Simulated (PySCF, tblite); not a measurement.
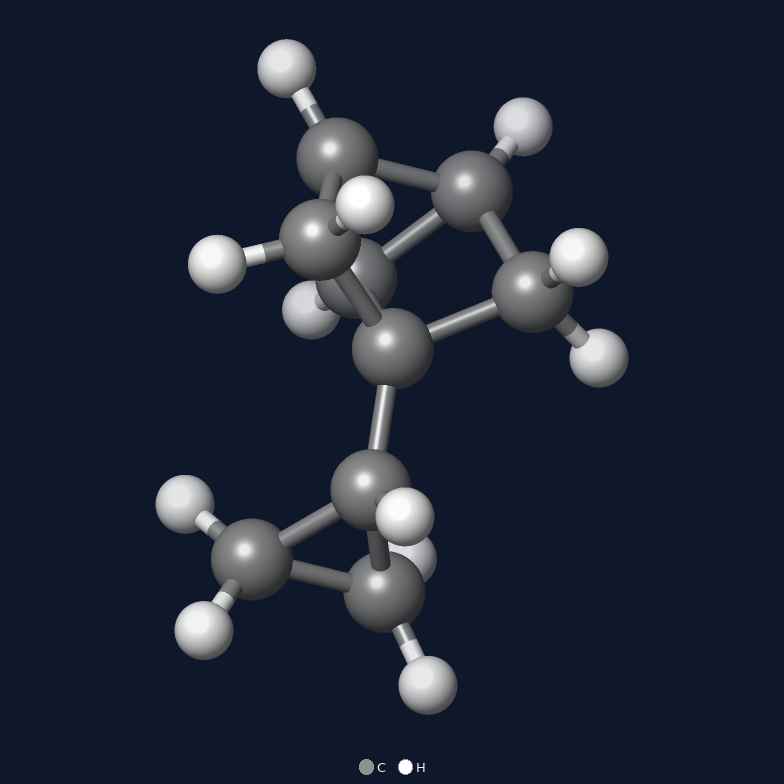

The picture shows a molecular structure as a ball-and-stick model. Every bond is drawn as one stick, whatever its order.

The geometry was computed by an optimisation with GFN2-xTB. A GFN2-xTB frequency run at this geometry shows a minimum.

Give the formula.

C₉H₁₂, 21 atoms: 9 carbon and 12 hydrogen.

Does it have rings?

Independent rings (smallest set): 2 of 3 members, 2 of 4 members.

Give a SMILES string for it.

C1CC1[C@]12C[C@@H]3[C@H](C1)[C@@H]32

Count the bonded pairs by element.

12 C–C, 12 C–H.

What is the point group of this geometry?

Cs.

The parts below concern this one geometry. Atoms keep their numbers from picture to picture.

Shape

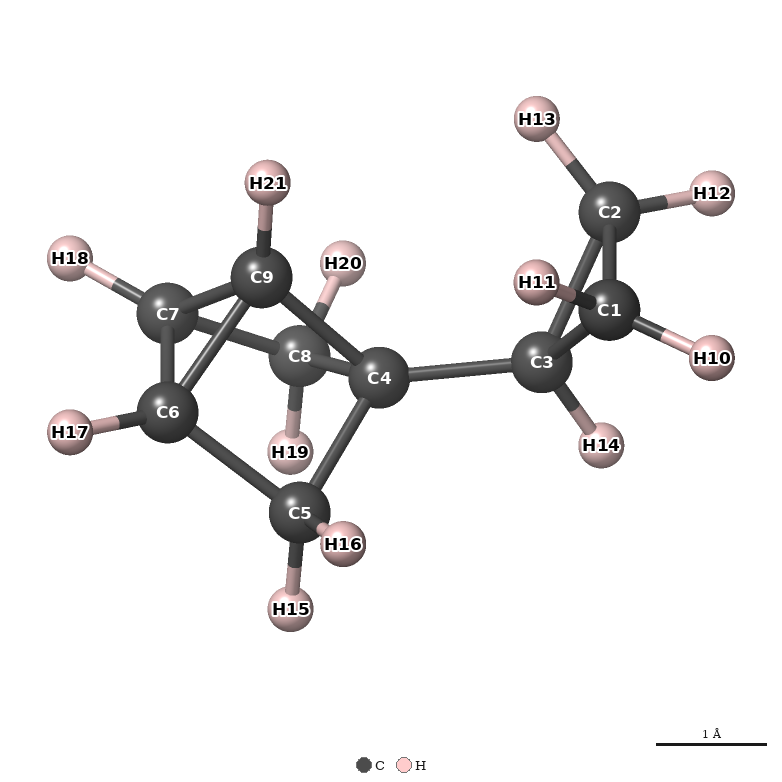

Atoms carry their numbers in the input. A GFN2-xTB frequency run at this geometry shows a minimum.

Give these bond angles: C1–C3–C2, C1–C3–H14, C2–C1–C3, C2–C1–H10, C3–C1–H10, C3–C1–H11, C3–C4–C9, C4–C3–H14, C4–C9–H21, C5–C4–C8, C6–C5–H16, C9–C6–H17.

```tsv
angle	degrees
C1–C3–C2	59.9
C1–C3–H14	117.1
C2–C1–C3	60.1
C2–C1–H10	118.6
C3–C1–H10	118.6
C3–C1–H11	117.7
C3–C4–C9	126.7
C4–C3–H14	113.3
C4–C9–H21	133.7
C5–C4–C8	102.3
C6–C5–H16	112.1
C9–C6–H17	128.5
```

NMR shielding

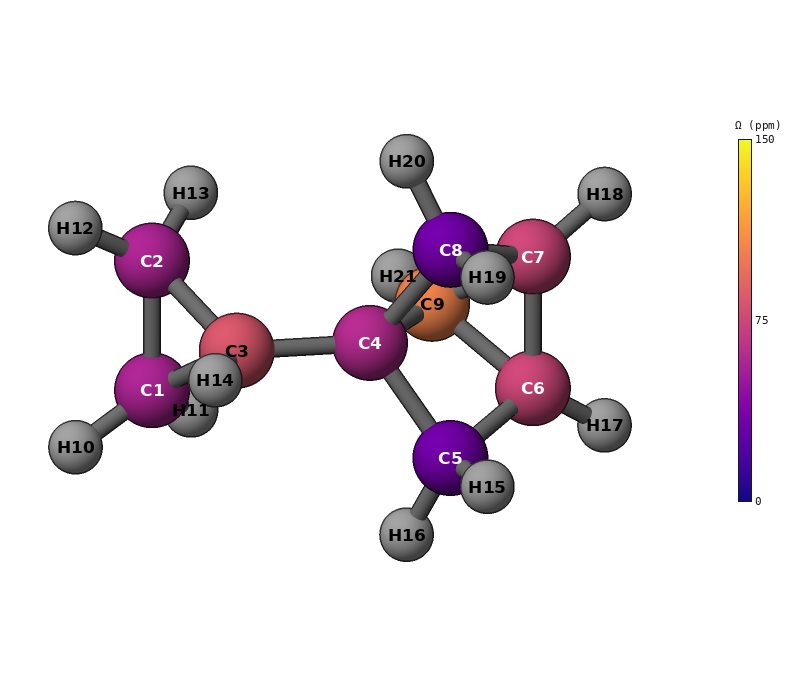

The C atoms are coloured by the span of their shielding tensor. A GFN2-xTB frequency run at this geometry shows a minimum. Properties computed with GIAO PBE0/pcSseg-1 NMR shielding, non-relativistic, gas phase (PySCF 2.14.0). Principal shieldings σ11 ≤ σ22 ≤ σ33, span Ω = σ33 − σ11, skew κ = 3(σiso − σ22)/Ω.

Which C atom has the most anisotropic shielding?

C9, with a span of 105 ppm.

Give the shielding tensors of the C atoms.

```tsv
atom	σ11	σ22	σ33	σiso	Ω	κ
C1, C2	158.0	178.1	215.8	184.0	57.8	0.31
C3	134.2	158.6	217.6	170.1	83.4	0.41
C4	98.0	141.5	159.3	132.9	61.3	−0.42
C5, C8	127.3	148.4	160.6	145.5	33.3	−0.27
C6, C7	137.5	160.7	212.7	170.3	75.1	0.38
C9	107.8	148.6	213.2	156.5	105.3	0.23
```

Shieldings and span in ppm.

Electronic properties

A GFN2-xTB frequency run at this geometry shows a minimum. Level of theory: PBE0/pcSseg-1, gas phase (PySCF 2.14.0).

What does the calculation give?

- dipole moment: 0.21 D
- HOMO energy (Kohn–Sham orbital): −6.98 eV
- LUMO energy (Kohn–Sham orbital): 1.74 eV
- HOMO–LUMO gap: 8.72 eV

Bond orders

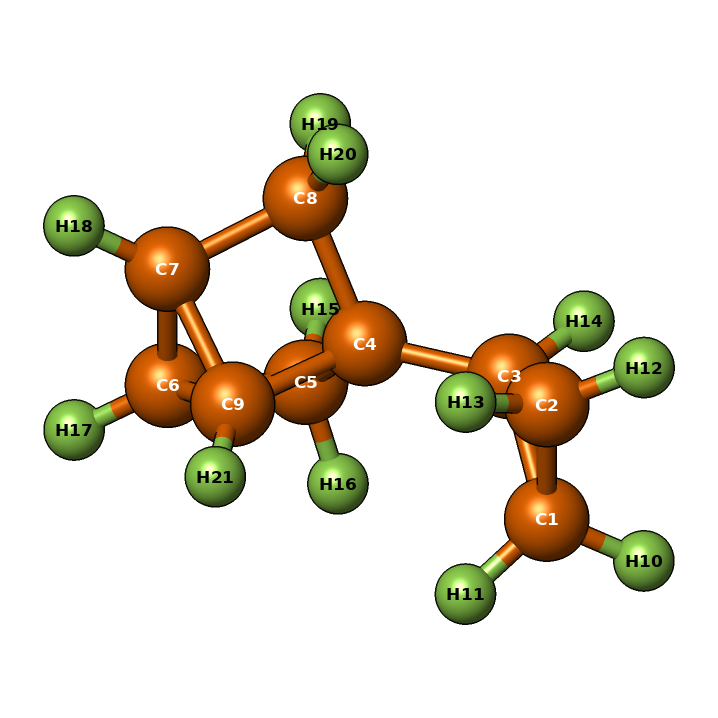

Every bond is drawn as one stick. A GFN2-xTB frequency run at this geometry shows a minimum. Computed with PBE0/pcSseg-1 (PySCF 2.14.0).

List the Mayer bond orders of C1–C2, C1–C3, C3–C4, C4–C5, C4–C9, C6–C7, C5–C6, C6–C9 (bonds between heavy atoms, one of each equivalent set).

| bond | Mayer order | length (Å) |
| --- | --- | --- |
| C1–C2 | 0.98 | 1.498 |
| C1–C3 | 0.96 | 1.500 |
| C3–C4 | 1.06 | 1.490 |
| C4–C5 | 0.97 | 1.543 |
| C4–C9 | 0.88 | 1.561 |
| C6–C7 | 0.93 | 1.519 |
| C5–C6 | 0.97 | 1.515 |
| C6–C9 | 0.89 | 1.499 |

Wall time with 21 atoms in the input: PBE0/pcSseg-1 NMR shielding in PySCF, 41 s, on one thread of Arm Neoverse V1. Time covers all that its run computed. The hosts were shared, so times are rough.
